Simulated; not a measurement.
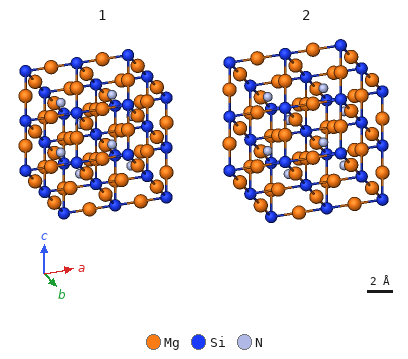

Two geometries of crystalline Mg$_{3}$SiN (a generated structure, set up in Pm-3m) (coarse preliminary run), drawn at one scale. One is the start of a relaxation, the other its converged end. The picture is a ball-and-stick view of the cell of the calculation, repeated 2 × 2 × 2 with one cell outlined, seen from a free direction.

Computed with DFT PBE, scalar-relativistic, plane waves, PAW. Set-up: plane-wave cutoff 420 eV; k-point mesh 4 × 4 × 4; occupations gaussian; smearing width 0.1 eV; collinear spin; cell and atoms relaxed; force threshold 0.04 eV/Å; at most 70 steps.

Q: Which one is relaxed?

A: Structure 2 is the relaxed one. After 4 accepted moves (6 points after the start) the energy has fallen by 1.034 eV per cell of the calculation. All forces vanish by symmetry, so only the cell relaxes. Pressure: 15.91 GPa at the start and 0.08 GPa at the end. At 2 points the geometry stayed and the basis and grid were re-selected for the new cell (energy shift of 43.1 meV per cell of the calculation at most each time). No atom moves by more than 0.005 Å relative to the cell. The drawn cell changes as follows: a = b = c 4.500 → 4.884 Å (+8.5 %); the volume changes by +27.8 %. Some distances before and after: Mg–Si 2.250 → 2.442 Å. The space group stays Pm-3m (No. 221).

Cost: the PBE cell relaxation behind this (5 atoms in its input) took 23 s of wall time on one thread of Intel Xeon Platinum 8488C (Sapphire Rapids), with a peak memory of 0.43 GiB. Launch command: `dft run input.yaml --threads 1 --pin off --max-ram 2560MiB --backend cpu --events-out ev --progress --plain --runs-dir out`. The host was shared with other jobs. The program was a development build.
